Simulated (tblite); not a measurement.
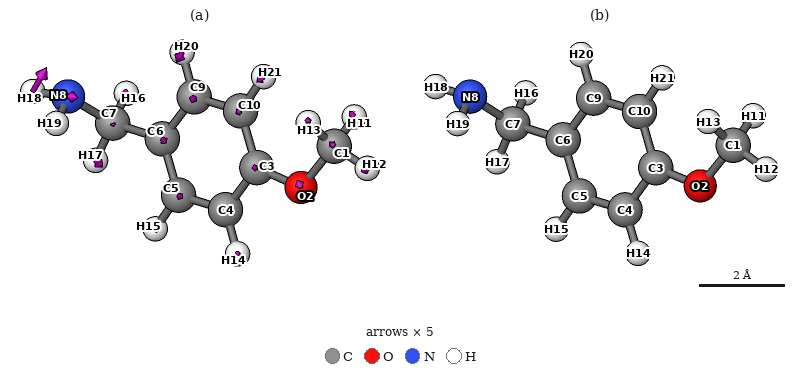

The structure of C₈H₁₁NO before (left) and after (right) a relaxation, at one scale. The purple arrows give the displacements, magnified 5 times.

The picture is a ball-and-stick view, seen at a tilt.

The calculation used tblite, GFN2-xTB geometry optimisation, gas phase. 

What changed between the two?

Answer. The atom that moves furthest after the best rigid fit is H18 (0.15 Å). Largest moves by element: H 0.15 Å, N 0.06 Å, O 0.05 Å, C 0.04 Å. Among the contacts that change: C1–O2 1.434 → 1.406 Å, C4–C5 1.397 → 1.379 Å, C7–H17 1.090 → 1.103 Å, C3–C4 1.408 → 1.395 Å. Bond angles that change, for instance: N8–C7–H17 109.3° → 113.3°, O2–C1–H12 108.1° → 105.7°, H18–N8–H19 105.5° → 107.9°. Over 40 geometry steps the energy falls by 0.099 eV. Cost: 0.25 s on 1 thread of Arm Neoverse V2, on a shared host.
